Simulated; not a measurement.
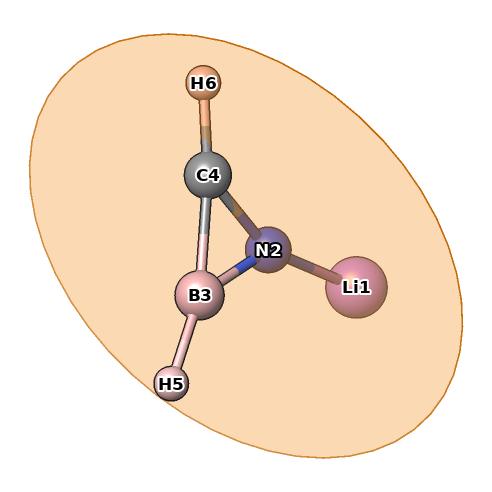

A disc through the centre of mass is drawn in. Atoms fade into the background with distance from the viewer. State: neutral, doublet. Computed geometry: PBE0-D4/def2-TZVP optimisation. No frequency run is at hand to confirm it as a minimum.

Question: Is the plane of the disc a mirror plane of the structure?

Answer: No. The point group is Cs, with 1 mirror plane, and this plane isn't one of its mirror planes.

Timing: the PBE0-D4/def2-TZVP run behind this (6 atoms in its input) took 42 s of wall time on 2 threads of Arm Neoverse V1. The host was shared with other jobs. The program was a development build.
